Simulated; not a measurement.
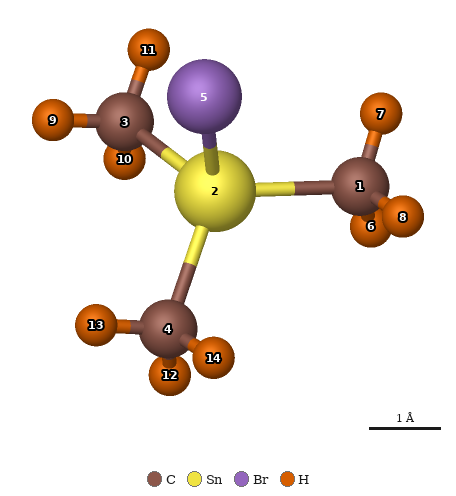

*The structure as given in the input (ball-and-stick view, seen at a tilt; atoms are numbered from 1 in the order of the input). Sticks mark near contacts.*

Bond lengths as drawn: Br–Sn 2.51 Å, C–H 1.09 Å and C–Sn 2.13 Å.

## Run report: C₃H₉BrSn, geometry relaxation

The run: geometry relaxation of C₃H₉BrSn. Method and program: HF/STO-3G, RHF.

The geometry comes from this level: PBE0-D4/def2-TZVP. Figures and captions count atoms from 1; the log counts them from 0 in places.

Input file:
```yaml
crystal:
  periodic: [false, false, false]
  atoms:
    - symbol: C
      position_ang: [-1.822820, 0.962680, 0.171230]
    - symbol: Sn
      position_ang: [0.158770, 0.260810, -0.196830]
    - symbol: C
      position_ang: [1.339290, 0.095160, 1.573410]
    - symbol: C
      position_ang: [0.222870, -1.485800, -1.421580]
    - symbol: Br
      position_ang: [1.256060, 2.062720, -1.556930]
    - symbol: H
      position_ang: [-2.377790, 0.230160, 0.759830]
    - symbol: H
      position_ang: [-1.781070, 1.904630, 0.717650]
    - symbol: H
      position_ang: [-2.335180, 1.123410, -0.777050]
    - symbol: H
      position_ang: [2.363750, -0.163030, 1.306210]
    - symbol: H
      position_ang: [0.932010, -0.679300, 2.225600]
    - symbol: H
      position_ang: [1.338620, 1.047390, 2.103370]
    - symbol: H
      position_ang: [-0.230380, -2.329010, -0.897580]
    - symbol: H
      position_ang: [1.258590, -1.726490, -1.660220]
    - symbol: H
      position_ang: [-0.322740, -1.303330, -2.347110]
basis:
  gaussian: {orbitals: STO-3G}
hamiltonian: {xc: hf}
relax: {f_tol: 0.002}
output: {orbitals: {seedname: orbitals}}
```

Hardware: 1 thread of Arm Neoverse N1, 24 GiB of memory available, shared host.

Run as:
```bash
dft run job.yaml --threads 1 --pin off --max-ram 3480MiB --events-out events.jsonl --progress --plain --runs-dir runs
```

The program's output:
```
The last accepted step is kept in runs//last_step.txt (removed where the run ends without a failure and the disk answers)
Functional definition: HF
  name "HF"
  exchange = exact_x
  correlation = 0
934 factors; integrals over basis functions are off by at most 1.3e-5 eV
mean field evaluation 1: about -234712.0681 eV, gradient 1.4e1 eV
mean field evaluation 2: about -234712.1631 eV, gradient 1.4e1 eV
mean field evaluation 4: about -234713.2799 eV, gradient 5.1e-1 eV
mean field evaluation 8: about -234713.2803 eV, gradient 8.1e-6 eV
mean field -234713.28034118 eV, -8625.5539581630 hartree, gradient 3.2e-5 eV, S^2 0.000000; 0 other end points of the search recorded, 0 dependent functions left out
the calculation of the forces begins
reference -234713.28034118 eV, -8625.5539581630 hartree; 56, 56 occupied and 13, 13 virtual orbitals, 934 factors
relax step   1: F+E_penalty+E_count = -234713.28034118 eV  Δ(F+E_penalty+E_count) = +0.000e0 eV  max|allowed force component| = 7.029e-1 eV/Å  Δτ_max = 0.0000 Å  (24 SCF iters, accepted)
these checks for a lower state are left out or cut short: starts, cluster_reference, orbital_swaps, neighbouring_geometries, increment
934 factors; integrals over basis functions are off by at most 1.1e-5 eV
mean field evaluation 16: about -234713.3342 eV, gradient 5.2e-6 eV
mean field -234713.33423555 eV, -8625.5559387442 hartree, gradient 5.1e-6 eV, S^2 0.000000; 0 other end points of the search recorded, 0 dependent functions left out
the calculation of the forces begins
reference -234713.33423555 eV, -8625.5559387442 hartree; 56, 56 occupied and 13, 13 virtual orbitals, 934 factors
relax step   2: F+E_penalty+E_count = -234713.33423555 eV  Δ(F+E_penalty+E_count) = -5.389e-2 eV  max|allowed force component| = 1.299e0 eV/Å  Δτ_max = 0.1233 Å  (27 SCF iters, accepted)
these checks for a lower state are left out or cut short: starts, cluster_reference, orbital_swaps, neighbouring_geometries, increment
934 factors; integrals over basis functions are off by at most 1.1e-5 eV
mean field -234713.40728612 eV, -8625.5586233035 hartree, gradient 4.5e-6 eV, S^2 0.000000; 0 other end points of the search recorded, 0 dependent functions left out
the calculation of the forces begins
reference -234713.40728612 eV, -8625.5586233035 hartree; 56, 56 occupied and 13, 13 virtual orbitals, 934 factors
relax step   3: F+E_penalty+E_count = -234713.40728612 eV  Δ(F+E_penalty+E_count) = -7.305e-2 eV  max|allowed force component| = 1.129e-1 eV/Å  Δτ_max = 0.0390 Å  (21 SCF iters, accepted)
these checks for a lower state are left out or cut short: starts, cluster_reference, orbital_swaps, neighbouring_geometries, increment
934 factors; integrals over basis functions are off by at most 1.2e-5 eV
mean field -234713.40797883 eV, -8625.5586487600 hartree, gradient 4.8e-6 eV, S^2 0.000000; 0 other end points of the search recorded, 0 dependent functions left out
the calculation of the forces begins
reference -234713.40797883 eV, -8625.5586487600 hartree; 56, 56 occupied and 13, 13 virtual orbitals, 934 factors
relax step   4: F+E_penalty+E_count = -234713.40797883 eV  Δ(F+E_penalty+E_count) = -6.927e-4 eV  max|allowed force component| = 9.309e-2 eV/Å  Δτ_max = 0.0163 Å  (22 SCF iters, accepted)
these checks for a lower state are left out or cut short: starts, cluster_reference, orbital_swaps, neighbouring_geometries, increment
934 factors; integrals over basis functions are off by at most 1.2e-5 eV
mean field evaluation 32: about -234713.3150 eV, gradient 5.8e-1 eV
mean field -234713.40998025 eV, -8625.5587223108 hartree, gradient 4.7e-6 eV, S^2 0.000000; 0 other end points of the search recorded, 0 dependent functions left out
the calculation of the forces begins
reference -234713.40998025 eV, -8625.5587223108 hartree; 56, 56 occupied and 13, 13 virtual orbitals, 934 factors
relax step   5: F+E_penalty+E_count = -234713.40998025 eV  Δ(F+E_penalty+E_count) = -2.001e-3 eV  max|allowed force component| = 2.814e-3 eV/Å  Δτ_max = 0.0080 Å  (22 SCF iters, accepted)
these checks for a lower state are left out or cut short: starts, cluster_reference, orbital_swaps, neighbouring_geometries, increment
934 factors; integrals over basis functions are off by at most 1.2e-5 eV
mean field -234713.40998271 eV, -8625.5587224013 hartree, gradient 4.7e-6 eV, S^2 0.000000; 0 other end points of the search recorded, 0 dependent functions left out
the calculation of the forces begins
reference -234713.40998271 eV, -8625.5587224013 hartree; 56, 56 occupied and 13, 13 virtual orbitals, 934 factors
relax step   6: F+E_penalty+E_count = -234713.40998271 eV  Δ(F+E_penalty+E_count) = -2.462e-6 eV  max|allowed force component| = 6.979e-4 eV/Å  Δτ_max = 0.0007 Å  (23 SCF iters, accepted)
```

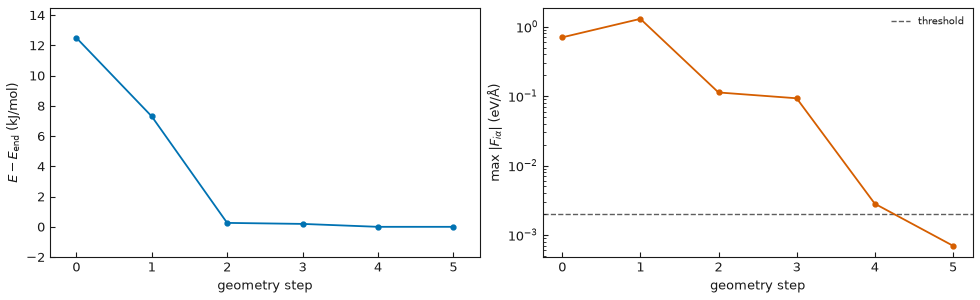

*Progress of the relaxation, step by step (the first geometry is step 0 here and step 1 in the log).*

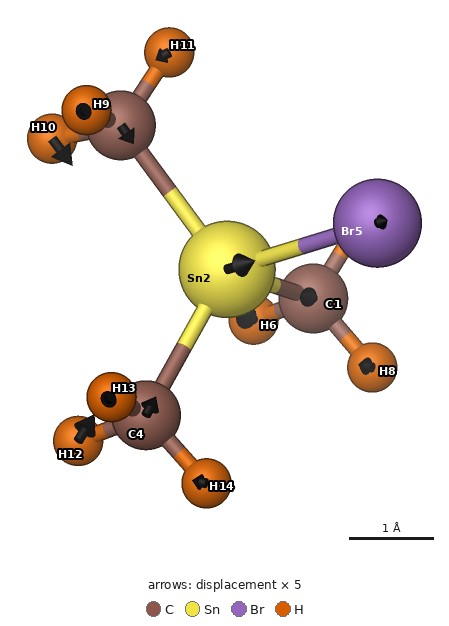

*The starting structure with the displacements as black arrows, magnified 5 times (ball-and-stick view, seen at a tilt). The two geometries are laid on each other by the best rigid fit.*

The energy falls by 12.5 kJ/mol in 5 geometry steps. The largest force component goes from 0.7 to 0.0007 eV/Å. The atom that moves furthest after the best rigid fit is Sn2 (0.094 Å). By element the largest moves are Sn 0.094 Å, H 0.083 Å, C 0.055 Å, Br 0.033 Å. Distances before and after: Sn2–Br5 2.510 → 2.449 Å, C1–Sn2 2.134 → 2.106 Å, C1–H6 1.091 → 1.082 Å. Among the angles that change: C1–Sn2–Br5 105.3° → 107.8°, Sn2–C1–H7 109.6° → 111.9°, C1–Sn2–C3 113.3° → 111.1°. (Atoms are counted from 1 in the order of the input.)

```
934 factors; integrals over basis functions are off by at most 1.2e-5 eV
mean field -234713.40998271 eV, -8625.5587224013 hartree, gradient 4.7e-6 eV, S^2 0.000000; 1 other end points of the search recorded, 0 dependent functions left out
the calculation of the forces begins
reference -234713.40998271 eV, -8625.5587224013 hartree; 56, 56 occupied and 13, 13 virtual orbitals, 934 factors
Total energy: -234713.40998271 eV, -8625.5587224013 hartree
Atom 0 at    -1.772054     0.942033     0.163318 Å, force    -0.000488     0.000277     0.000019 eV/Å
Atom 1 at     0.199853     0.328486    -0.247845 Å, force    -0.000312    -0.000146     0.000240 eV/Å
Atom 2 at     1.307537     0.098050     1.528059 Å, force     0.000677     0.000169     0.000305 eV/Å
Atom 3 at     0.220418    -1.441250    -1.388681 Å, force     0.000330    -0.000274    -0.000698 eV/Å
Atom 4 at     1.269780     2.087042    -1.574692 Å, force    -0.000087    -0.000074     0.000080 eV/Å
Atom 5 at    -2.300985     0.201522     0.748972 Å, force     0.000051     0.000489    -0.000218 eV/Å
Atom 6 at    -1.799090     1.867858     0.722037 Å, force     0.000073    -0.000424    -0.000199 eV/Å
Atom 7 at    -2.343461     1.099125    -0.741595 Å, force     0.000272    -0.000201     0.000358 eV/Å
Atom 8 at     2.333793    -0.181236     1.330953 Å, force    -0.000537    -0.000050     0.000056 eV/Å
Atom 9 at     0.883953    -0.672081     2.159396 Å, force     0.000274     0.000415    -0.000055 eV/Å
Atom 10 at     1.331494     1.009181     2.110569 Å, force    -0.000099    -0.000412    -0.000254 eV/Å
Atom 11 at    -0.237481    -2.261546    -0.851507 Å, force     0.000113     0.000218    -0.000431 eV/Å
Atom 12 at     1.226642    -1.748270    -1.640288 Å, force    -0.000453     0.000062     0.000329 eV/Å
Atom 13 at    -0.320419    -1.328914    -2.318695 Å, force     0.000186    -0.000048     0.000466 eV/Å
Dipole moment:    -0.241806    -0.397491     0.299892 e Å
```

Trajectory as extended XYZ (Å, eV, eV/Å), 6 frames, from step=1 to step=6:
```
14
Properties=species:S:1:pos:R:3:forces:R:3 step=1 energy=-234713.28034
C    -1.8228    0.9627    0.1712    0.6913  -0.3922  -0.0507
Sn    0.1588    0.2608   -0.1968    0.4276   0.7029  -0.5301
C     1.3393    0.0952    1.5734   -0.5295  -0.0568  -0.5923
C     0.2229   -1.4858   -1.4216   -0.0978   0.5532   0.5640
Br    1.2561    2.0627   -1.5569   -0.4052  -0.6654   0.5022
H    -2.3778    0.2302    0.7598   -0.0023   0.4735  -0.2466
H    -1.7811    1.9046    0.7177   -0.2864  -0.3431  -0.1921
H    -2.3352    1.1234   -0.7771   -0.0358   0.0107   0.4850
H     2.3638   -0.1630    1.3062   -0.3133   0.0855   0.3619
H     0.9320   -0.6793    2.2256    0.3768   0.3702  -0.0773
H     1.3386    1.0474    2.1034    0.1508  -0.4627   0.0006
H    -0.2304   -2.3290   -0.8976    0.2397   0.1778  -0.4426
H     1.2586   -1.7265   -1.6602   -0.4663  -0.1313  -0.0467
H    -0.3227   -1.3033   -2.3471    0.2503  -0.3224   0.2645
14
Properties=species:S:1:pos:R:3:forces:R:3 step=2 energy=-234713.33424
C    -1.7611    0.9360    0.1623   -0.4232   0.4215  -0.0664
Sn    0.2126    0.3493   -0.2636   -0.7901  -1.2992   0.9800
C     1.2988    0.0968    1.5189    0.4701   0.1762   0.3299
C     0.2186   -1.4330   -1.3792    0.1564  -0.2695  -0.5133
Br    1.2502    2.0533   -1.5498    0.6435   1.0571  -0.7978
H    -2.3152    0.2134    0.7462    0.1789  -0.1591   0.0171
H    -1.8007    1.8664    0.7178    0.1061  -0.0778  -0.0217
H    -2.3414    1.1046   -0.7381    0.1200  -0.0612   0.0132
H     2.3321   -0.1749    1.3335   -0.1039   0.0003  -0.0859
H     0.8987   -0.6692    2.1696   -0.1831  -0.0600  -0.1438
H     1.3336    1.0057    2.1092   -0.0788  -0.0262  -0.1034
H    -0.2308   -2.2718   -0.8649   -0.0548   0.1216   0.2001
H     1.2222   -1.7455   -1.6459   -0.0391   0.0933   0.0899
H    -0.3178   -1.3312   -2.3160   -0.0021   0.0829   0.1021
14
Properties=species:S:1:pos:R:3:forces:R:3 step=3 energy=-234713.40729
C    -1.7714    0.9461    0.1609   -0.0906  -0.0395   0.0536
Sn    0.2002    0.3289   -0.2482    0.0033   0.0066  -0.0046
C     1.3102    0.1012    1.5270   -0.0020  -0.0641   0.0921
C     0.2223   -1.4395   -1.3919   -0.0319  -0.1069   0.0111
Br    1.2671    2.0814   -1.5709    0.0685   0.1129  -0.0851
H    -2.2936    0.1990    0.7463   -0.0095   0.0450  -0.0199
H    -1.8065    1.8702    0.7238    0.0467  -0.0393  -0.0173
H    -2.3505    1.1031   -0.7403    0.0580  -0.0242   0.0124
H     2.3384   -0.1805    1.3379   -0.0523   0.0059  -0.0364
H     0.8802   -0.6722    2.1519    0.0385   0.0318   0.0017
H     1.3348    1.0079    2.1180   -0.0317  -0.0177  -0.0521
H    -0.2359   -2.2552   -0.8459    0.0211   0.0074  -0.0446
H     1.2264   -1.7540   -1.6466   -0.0248   0.0453   0.0382
H    -0.3219   -1.3365   -2.3222    0.0067   0.0368   0.0509
14
Properties=species:S:1:pos:R:3:forces:R:3 step=4 energy=-234713.40798
C    -1.7726    0.9391    0.1650    0.0255   0.0322  -0.0261
Sn    0.2004    0.3293   -0.2485   -0.0177  -0.0299   0.0223
C     1.3052    0.0954    1.5292    0.0177   0.0351  -0.0296
C     0.2187   -1.4431   -1.3858    0.0200   0.0385  -0.0235
Br    1.2734    2.0923   -1.5789   -0.0568  -0.0931   0.0703
H    -2.3088    0.2027    0.7505    0.0474   0.0111  -0.0234
H    -1.7931    1.8665    0.7216   -0.0370  -0.0030  -0.0035
H    -2.3377    1.0981   -0.7436   -0.0274   0.0109   0.0229
H     2.3313   -0.1800    1.3256    0.0043   0.0021   0.0369
H     0.8877   -0.6745    2.1661   -0.0062   0.0259  -0.0471
H     1.3273    1.0102    2.1062    0.0224  -0.0196   0.0229
H    -0.2369   -2.2692   -0.8542    0.0126   0.0526   0.0033
H     1.2271   -1.7427   -1.6379   -0.0165  -0.0276  -0.0190
H    -0.3221   -1.3241   -2.3152    0.0115  -0.0351  -0.0065
14
Properties=species:S:1:pos:R:3:forces:R:3 step=5 energy=-234713.40998
C    -1.7720    0.9421    0.1633   -0.0012   0.0016  -0.0005
Sn    0.2000    0.3287   -0.2480   -0.0009  -0.0012   0.0010
C     1.3075    0.0980    1.5281    0.0020   0.0010   0.0006
C     0.2204   -1.4413   -1.3886    0.0011  -0.0004  -0.0021
Br    1.2700    2.0873   -1.5749   -0.0017  -0.0028   0.0021
H    -2.3011    0.2014    0.7487    0.0019   0.0021  -0.0017
H    -1.7990    1.8678    0.7222   -0.0002  -0.0025  -0.0013
H    -2.3434    1.0994   -0.7417    0.0012  -0.0006   0.0025
H     2.3339   -0.1810    1.3310   -0.0028   0.0005   0.0008
H     0.8840   -0.6724    2.1593    0.0010   0.0023  -0.0020
H     1.3311    1.0091    2.1108   -0.0001  -0.0026  -0.0013
H    -0.2371   -2.2618   -0.8511    0.0012   0.0027  -0.0014
H     1.2266   -1.7481   -1.6407   -0.0028   0.0005   0.0009
H    -0.3210   -1.3292   -2.3184    0.0013  -0.0006   0.0024
14
Properties=species:S:1:pos:R:3:forces:R:3 step=6 energy=-234713.40998
C    -1.7721    0.9420    0.1633   -0.0005   0.0003   0.0000
Sn    0.1999    0.3285   -0.2478   -0.0003  -0.0001   0.0002
C     1.3075    0.0980    1.5281    0.0007   0.0002   0.0003
C     0.2204   -1.4412   -1.3887    0.0003  -0.0003  -0.0007
Br    1.2698    2.0870   -1.5747   -0.0001  -0.0001   0.0001
H    -2.3010    0.2015    0.7490    0.0001   0.0005  -0.0002
H    -1.7991    1.8679    0.7220    0.0001  -0.0004  -0.0002
H    -2.3435    1.0991   -0.7416    0.0003  -0.0002   0.0004
H     2.3338   -0.1812    1.3310   -0.0005  -0.0001   0.0001
H     0.8840   -0.6721    2.1594    0.0003   0.0004  -0.0001
H     1.3315    1.0092    2.1106   -0.0001  -0.0004  -0.0003
H    -0.2375   -2.2615   -0.8515    0.0001   0.0002  -0.0004
H     1.2266   -1.7483   -1.6403   -0.0005   0.0001   0.0003
H    -0.3204   -1.3289   -2.3187    0.0002   0.0000   0.0005
```

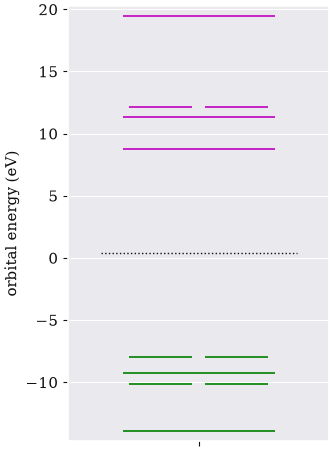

*Orbital energies near the frontier; the dotted line parts filled from empty levels, and levels within 0.02 eV of each other stand side by side.*

Highest filled −7.94 eV, lowest empty 8.77 eV, 16.71 eV apart.

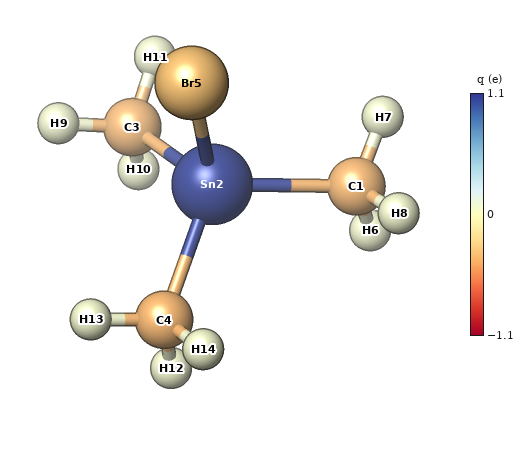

*Mulliken charges, as the colour of each atom (ball-and-stick view, seen at a tilt; atoms are numbered from 1 in the order of the input; Mulliken charges depend strongly on the basis).*

By element: C −0.40, Sn +1.05, Br −0.33 and H +0.05 e.

Key numbers:

| quantity | value |
| --- | --- |
| outcome | converged |
| total energy | −8625.558722 hartree |
| basis functions | 69 |
| largest force | 0.001 eV/Å |
| SCF solution under orbital rotations | stable |
| HOMO | −7.94 eV |
| LUMO | 8.77 eV |
| dipole moment | 2.66 D |
| wall time | 44 s |
| peak memory | 0.19 GiB |
